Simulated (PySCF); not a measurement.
**Geometry relaxation, with input and output: C6H12O3**

- system: C6H12O3
- method: PBE0-D3(BJ)/def2-SVP geometry optimisation, gas phase (PySCF 2.14.0)

It belongs to a series of runs on one base structure; here: H on C replaced by OC2H5.

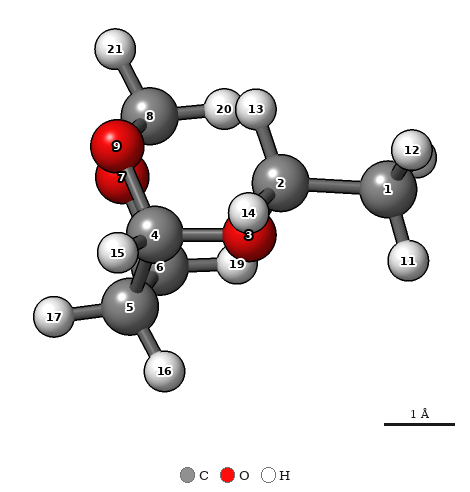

**Figure 1.** The input geometry (ball-and-stick view, seen at a tilt; atoms are numbered from 1 in the order of the input). Bond lengths as drawn: C–C 1.52 to 1.56 Å, C–H 1.06 to 1.12 Å and C–O 1.36 to 1.43 Å.

The input
```
{"job": {"xc": "PBE0", "basis": "def2-SVP", "d3": "d3bj", "grid": 1, "shake": 0.01, "kind": "geom"}, "charge": 0, "multiplicity": 1}
C      2.944160    -0.236200    -0.673030
C      1.879440     0.472630     0.189680
O      0.694460    -0.327940     0.202710
C     -0.298780     0.208670     0.960990
C     -1.426680    -0.869200     1.078960
C     -2.121090    -0.997500    -0.268230
O     -2.552520     0.260350    -0.722370
C     -1.482620     1.156170    -0.832960
O     -0.857060     1.395280     0.417300
H      2.551610    -0.311940    -1.684100
H      3.123070    -1.206050    -0.278650
H      3.846380     0.372670    -0.678040
H      1.617930     1.484740    -0.210010
H      2.239030     0.597160     1.228530
H      0.026900     0.510560     1.958410
H     -0.972580    -1.791340     1.398150
H     -2.141820    -0.523980     1.837830
H     -3.016480    -1.623760    -0.190310
H     -1.416780    -1.441790    -0.991240
H     -0.786600     0.782250    -1.560110
H     -1.921130     2.111490    -1.160500
```

The first line tells a small driver script what to run in PySCF; the rest is the geometry in Å.

Hardware: 1 CPU thread, shared host.

Launched with:
```bash
OMP_NUM_THREADS=1 python <driver script> task.json out
```

The program's output
```
step   0  E = -460.66708893  max force = 0.042310
step   1  E = -460.67300786  max force = 0.009216
step   2  E = -460.67358070  max force = 0.002296
step   3  E = -460.67364977  max force = 0.000921
step   4  E = -460.67366855  max force = 0.000918
step   5  E = -460.67368111  max force = 0.000848
step   6  E = -460.67368537  max force = 0.000584
step   7  E = -460.67368781  max force = 0.000380
optimisation converged
```

Trajectory as extended XYZ (Å, eV, eV/Å), 8 frames, from step=0 to step=7
```
21
Properties=species:S:1:pos:R:3:forces:R:3 step=0 energy=-12535.38998
C     2.9442   -0.2362   -0.6730   -1.4575   1.8036   0.4264
C     1.8794    0.4726    0.1897    0.0503  -0.3146  -0.6578
O     0.6945   -0.3279    0.2027    1.2397   0.2568  -0.2879
C    -0.2988    0.2087    0.9610   -2.1757  -0.5205   0.1945
C    -1.4267   -0.8692    1.0790    0.3984   1.4588  -0.3514
C    -2.1211   -0.9975   -0.2682    0.1040   0.0530   0.2650
O    -2.5525    0.2604   -0.7224    0.2579   0.3304   0.0167
C    -1.4826    1.1562   -0.8330   -1.3308   0.3634   1.2968
O    -0.8571    1.3953    0.4173    0.1473  -0.2966  -0.7807
H     2.5516   -0.3119   -1.6841    0.0151  -0.1536  -0.4568
H     3.1231   -1.2061   -0.2787    0.3848  -1.2436   0.4351
H     3.8464    0.3727   -0.6780    0.4034   0.0361  -0.0437
H     1.6179    1.4847   -0.2100    0.2657  -0.4274   0.1824
H     2.2390    0.5972    1.2285   -0.0142   0.0483   0.0057
H     0.0269    0.5106    1.9584    0.3916   0.1026   0.3715
H    -0.9726   -1.7913    1.3982    0.2416  -0.7840   0.2206
H    -2.1418   -0.5240    1.8378   -0.0396  -0.0115   0.0457
H    -3.0165   -1.6238   -0.1903   -0.0502  -0.1778  -0.0768
H    -1.4168   -1.4418   -0.9912    0.0118  -0.1579  -0.1595
H    -0.7866    0.7823   -1.5601    0.9652  -0.3368  -0.6922
H    -1.9211    2.1115   -1.1605    0.1913  -0.0289   0.0463
21
Properties=species:S:1:pos:R:3:forces:R:3 step=1 energy=-12535.55105
C     2.7771   -0.1419   -1.0104    0.1124  -0.2034   0.1486
C     1.9144    0.4890    0.0496   -0.2276   0.0646   0.0813
O     0.7620   -0.3094    0.2045   -0.3265  -0.0289   0.1598
C    -0.2437    0.2543    0.9996    0.4123   0.0586  -0.1301
C    -1.2993   -0.8055    1.2657    0.0108  -0.2334  -0.0340
C    -2.0970   -1.0481   -0.0051    0.0009   0.0024  -0.0186
O    -2.5967    0.1798   -0.4861   -0.0934  -0.0343   0.0246
C    -1.5692    1.0635   -0.7505    0.4520  -0.0713  -0.4739
O    -0.8089    1.3844    0.3808   -0.1398  -0.0586   0.2138
H     2.2653   -0.1768   -1.9851   -0.0034   0.0149   0.0759
H     3.0111   -1.1770   -0.6979    0.0296   0.1605  -0.1922
H     3.7176    0.4159   -1.1228    0.0325  -0.0203  -0.0372
H     1.6237    1.5236   -0.2081    0.0249  -0.0274  -0.0766
H     2.4544    0.5393    1.0158    0.0525   0.0146   0.0029
H     0.1898    0.6341    1.9432   -0.0051   0.0242   0.0008
H    -0.8146   -1.7346    1.6145   -0.0439   0.1529  -0.0306
H    -1.9723   -0.4399    2.0573    0.0321   0.0068  -0.0341
H    -2.9624   -1.7048    0.1679    0.0312   0.0197   0.0265
H    -1.4517   -1.5235   -0.7718   -0.0180   0.0218   0.0303
H    -0.8848    0.6394   -1.5361   -0.2826   0.1283   0.2467
H    -2.0067    2.0027   -1.1120   -0.0510   0.0084   0.0161
21
Properties=species:S:1:pos:R:3:forces:R:3 step=2 energy=-12535.56663
C     2.7837   -0.1528   -1.0001   -0.0133  -0.0299   0.0711
C     1.8987    0.4849    0.0435    0.0101  -0.0217  -0.0015
O     0.7521   -0.3194    0.2137   -0.0323   0.0994   0.0307
C    -0.2411    0.2528    1.0081    0.0951  -0.0766  -0.0807
C    -1.2952   -0.8115    1.2619   -0.0517  -0.0481   0.0312
C    -2.0906   -1.0450   -0.0115    0.0145   0.0206  -0.0084
O    -2.5934    0.1836   -0.4887   -0.0661  -0.0634  -0.0034
C    -1.5663    1.0732   -0.7462    0.1181   0.0049  -0.0741
O    -0.8185    1.3821    0.3995    0.0027   0.0264   0.0214
H     2.2677   -0.2061   -1.9695   -0.0051   0.0059  -0.0214
H     3.0470   -1.1779   -0.6971    0.0035   0.0184  -0.0262
H     3.7138    0.4203   -1.1281   -0.0126   0.0147  -0.0048
H     1.6000    1.5068   -0.2509    0.0200  -0.0116  -0.0304
H     2.4389    0.5699    1.0083   -0.0199   0.0104   0.0060
H     0.1916    0.6312    1.9531    0.0058   0.0137  -0.0108
H    -0.8083   -1.7357    1.6068   -0.0071   0.0112  -0.0012
H    -1.9686   -0.4501    2.0534   -0.0144  -0.0022   0.0009
H    -2.9530   -1.7040    0.1613   -0.0008   0.0009   0.0079
H    -1.4441   -1.5148   -0.7788   -0.0036  -0.0046   0.0031
H    -0.8912    0.6639   -1.5321   -0.0466   0.0237   0.0724
H    -2.0150    2.0132   -1.0936    0.0037   0.0078   0.0182
21
Properties=species:S:1:pos:R:3:forces:R:3 step=3 energy=-12535.56851
C     2.7865   -0.1534   -0.9967   -0.0099  -0.0030   0.0081
C     1.8910    0.4907    0.0328    0.0219  -0.0227  -0.0054
O     0.7519   -0.3212    0.2129   -0.0143   0.0303  -0.0102
C    -0.2388    0.2437    1.0115    0.0290  -0.0474   0.0065
C    -1.2987   -0.8199    1.2617    0.0104   0.0319   0.0022
C    -2.0925   -1.0452   -0.0140    0.0105   0.0148  -0.0073
O    -2.5904    0.1862   -0.4893   -0.0084  -0.0157  -0.0027
C    -1.5585    1.0764   -0.7375   -0.0037   0.0361   0.0252
O    -0.8152    1.3782    0.4129   -0.0349   0.0211  -0.0140
H     2.2725   -0.2265   -1.9665    0.0011   0.0040  -0.0120
H     3.0665   -1.1700   -0.6843    0.0032  -0.0150   0.0125
H     3.7070    0.4328   -1.1330   -0.0074   0.0121  -0.0042
H     1.5857    1.5025   -0.2874    0.0037   0.0042  -0.0003
H     2.4246    0.6016    0.9985   -0.0176   0.0095   0.0033
H     0.1966    0.6196    1.9562    0.0014  -0.0141   0.0137
H    -0.8160   -1.7462    1.6039    0.0065  -0.0185   0.0049
H    -1.9728   -0.4592    2.0531    0.0025   0.0056  -0.0008
H    -2.9575   -1.7011    0.1569   -0.0055  -0.0020  -0.0005
H    -1.4467   -1.5160   -0.7809   -0.0006  -0.0077  -0.0040
H    -0.8828    0.6712   -1.5194    0.0152  -0.0176  -0.0159
H    -2.0040    2.0203   -1.0786   -0.0031  -0.0059   0.0009
21
Properties=species:S:1:pos:R:3:forces:R:3 step=4 energy=-12535.56902
C     2.7917   -0.1579   -0.9915    0.0028   0.0022  -0.0145
C     1.8856    0.4974    0.0208    0.0085  -0.0122  -0.0007
O     0.7501   -0.3174    0.2061   -0.0129   0.0116  -0.0305
C    -0.2372    0.2396    1.0121   -0.0055  -0.0271   0.0315
C    -1.2951   -0.8266    1.2586    0.0113   0.0225  -0.0057
C    -2.0911   -1.0454   -0.0171   -0.0067   0.0007   0.0010
O    -2.5926    0.1869   -0.4853    0.0136   0.0043  -0.0007
C    -1.5628    1.0827   -0.7272   -0.0293   0.0108   0.0472
O    -0.8202    1.3779    0.4252   -0.0105   0.0099  -0.0152
H     2.2849   -0.2497   -1.9639    0.0020   0.0010   0.0036
H     3.0788   -1.1671   -0.6620    0.0015  -0.0085   0.0157
H     3.7071    0.4354   -1.1322   -0.0005   0.0035  -0.0038
H     1.5782    1.5019   -0.3195   -0.0019   0.0092   0.0062
H     2.4093    0.6286    0.9892   -0.0037   0.0077   0.0018
H     0.2007    0.6079    1.9589    0.0034  -0.0038   0.0022
H    -0.8109   -1.7547    1.5945    0.0022  -0.0116   0.0031
H    -1.9675   -0.4702    2.0535    0.0013   0.0014  -0.0026
H    -2.9552   -1.7030    0.1528   -0.0007  -0.0034  -0.0018
H    -1.4469   -1.5128   -0.7877    0.0007  -0.0014  -0.0020
H    -0.8866    0.6836   -1.5110    0.0241  -0.0134  -0.0323
H    -2.0119    2.0273   -1.0612    0.0004  -0.0032  -0.0028
21
Properties=species:S:1:pos:R:3:forces:R:3 step=5 energy=-12535.56937
C     2.8058   -0.1621   -0.9805    0.0098   0.0073  -0.0208
C     1.8757    0.5114   -0.0030   -0.0064   0.0051   0.0069
O     0.7464   -0.3105    0.1870    0.0052  -0.0179  -0.0418
C    -0.2339    0.2301    1.0100   -0.0298   0.0145   0.0436
C    -1.2876   -0.8405    1.2516    0.0117  -0.0033  -0.0100
C    -2.0925   -1.0468   -0.0209   -0.0112  -0.0105   0.0052
O    -2.5997    0.1889   -0.4728    0.0255   0.0204   0.0008
C    -1.5737    1.0924   -0.7073   -0.0373  -0.0177   0.0294
O    -0.8277    1.3756    0.4452    0.0103  -0.0077  -0.0099
H     2.3157   -0.2904   -1.9574   -0.0010  -0.0060   0.0121
H     3.1030   -1.1562   -0.6149   -0.0008   0.0058   0.0069
H     3.7132    0.4421   -1.1272    0.0030  -0.0055   0.0015
H     1.5635    1.5033   -0.3756   -0.0014   0.0027   0.0055
H     2.3799    0.6776    0.9703    0.0053   0.0009   0.0024
H     0.2121    0.5856    1.9582    0.0006   0.0029  -0.0063
H    -0.8006   -1.7725    1.5739   -0.0024   0.0037   0.0006
H    -1.9546   -0.4928    2.0547    0.0003  -0.0029   0.0001
H    -2.9546   -1.7075    0.1489    0.0042  -0.0003  -0.0021
H    -1.4537   -1.5064   -0.8007    0.0018   0.0041  -0.0005
H    -0.8995    0.7046   -1.4995    0.0105   0.0020  -0.0164
H    -2.0289    2.0388   -1.0272    0.0024   0.0023  -0.0072
21
Properties=species:S:1:pos:R:3:forces:R:3 step=6 energy=-12535.56948
C     2.8170   -0.1626   -0.9715    0.0096   0.0083  -0.0119
C     1.8701    0.5213   -0.0177   -0.0070   0.0066   0.0082
O     0.7441   -0.3054    0.1712    0.0080  -0.0140  -0.0267
C    -0.2320    0.2248    1.0060   -0.0300   0.0261   0.0285
C    -1.2807   -0.8507    1.2457    0.0031  -0.0095  -0.0065
C    -2.0936   -1.0491   -0.0230   -0.0057  -0.0110   0.0037
O    -2.6071    0.1888   -0.4614    0.0145   0.0178   0.0016
C    -1.5859    1.0978   -0.6944   -0.0195  -0.0237   0.0027
O    -0.8336    1.3737    0.4553    0.0200  -0.0134   0.0008
H     2.3391   -0.3150   -1.9509   -0.0028  -0.0064   0.0088
H     3.1180   -1.1464   -0.5815    0.0007   0.0062  -0.0005
H     3.7210    0.4462   -1.1201    0.0028  -0.0046   0.0019
H     1.5563    1.5056   -0.4087   -0.0001   0.0007   0.0009
H     2.3610    0.7068    0.9591    0.0033  -0.0027   0.0011
H     0.2202    0.5734    1.9538   -0.0005   0.0039  -0.0060
H    -0.7895   -1.7840    1.5578   -0.0018   0.0061  -0.0012
H    -1.9434   -0.5108    2.0557    0.0001  -0.0037   0.0012
H    -2.9526   -1.7136    0.1473    0.0028   0.0002  -0.0020
H    -1.4588   -1.5007   -0.8108    0.0017   0.0047   0.0004
H    -0.9151    0.7192   -1.4949   -0.0002   0.0066  -0.0020
H    -2.0461    2.0452   -1.0042    0.0010   0.0019  -0.0026
21
Properties=species:S:1:pos:R:3:forces:R:3 step=7 energy=-12535.56955
C     2.8244   -0.1599   -0.9656    0.0021   0.0045   0.0008
C     1.8675    0.5279   -0.0241   -0.0041   0.0028   0.0038
O     0.7431   -0.3017    0.1618    0.0082  -0.0061  -0.0067
C    -0.2317    0.2223    1.0029   -0.0149   0.0196   0.0036
C    -1.2761   -0.8575    1.2416   -0.0025  -0.0064  -0.0008
C    -2.0937   -1.0521   -0.0245    0.0004  -0.0073   0.0015
O    -2.6125    0.1867   -0.4540    0.0021   0.0067   0.0015
C    -1.5952    1.0990   -0.6880   -0.0052  -0.0082  -0.0126
O    -0.8377    1.3719    0.4590    0.0137  -0.0097   0.0054
H     2.3529   -0.3254   -1.9458   -0.0022  -0.0031   0.0024
H     3.1273   -1.1379   -0.5632    0.0020   0.0026  -0.0027
H     3.7267    0.4512   -1.1145   -0.0002   0.0002   0.0004
H     1.5532    1.5087   -0.4235    0.0016   0.0001  -0.0011
H     2.3507    0.7215    0.9550    0.0002  -0.0028   0.0002
H     0.2236    0.5684    1.9500   -0.0007   0.0008  -0.0015
H    -0.7807   -1.7906    1.5476    0.0003   0.0026  -0.0018
H    -1.9367   -0.5238    2.0560    0.0003  -0.0024   0.0011
H    -2.9498   -1.7203    0.1455    0.0009  -0.0003  -0.0011
H    -1.4606   -1.4969   -0.8174    0.0012   0.0021   0.0006
H    -0.9274    0.7265   -1.4941   -0.0034   0.0035   0.0061
H    -2.0591    2.0467   -0.9916    0.0001   0.0010   0.0009
```

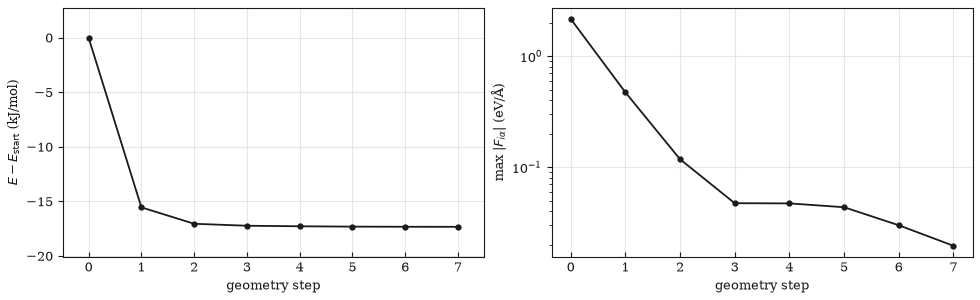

**Figure 2.** Progress of the relaxation, step by step (steps are counted from 0).

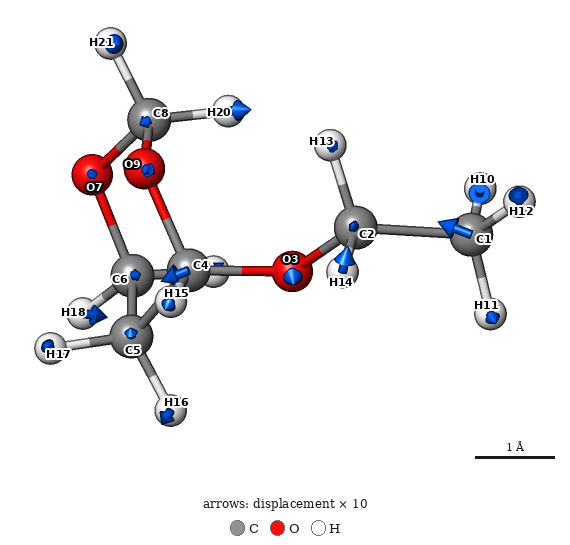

**Figure 3.** The starting structure with the displacements as blue arrows, magnified 10 times (ball-and-stick view, seen at a tilt). The two geometries are laid on each other by the best rigid fit. After 7 geometry steps the energy has fallen by 17.3 kJ/mol. The largest force component goes from 2.2 to 0.02 eV/Å. The atom that moves furthest after the best rigid fit is C1 (0.048 Å). Largest moves by element: C 0.048 Å, H 0.040 Å, O 0.032 Å. Distances before and after: C4–C5 1.565 → 1.521 Å, C1–H11 1.062 → 1.100 Å, C8–H20 1.074 → 1.111 Å, C1–C2 1.543 → 1.508 Å. Among the angles that change: H11–C1–H12 111.9° → 108.5°, O3–C4–H15 113.6° → 110.3°, C2–C1–H10 107.6° → 110.7°. (Atoms are counted from 1 in the order of the input.)

Results in brief

```json
{"quantity": "outcome", "value": "converged"}
{"quantity": "total energy", "value": "−460.673688 hartree"}
{"quantity": "dipole moment", "value": "1.62 D"}
{"quantity": "point group", "value": "C1"}
{"quantity": "wall time", "value": "5.5 min"}
{"quantity": "peak memory", "value": "0.88 GiB"}
```

Hardware used: one thread of Intel Xeon at 2.5 GHz. The machine was shared with other jobs.
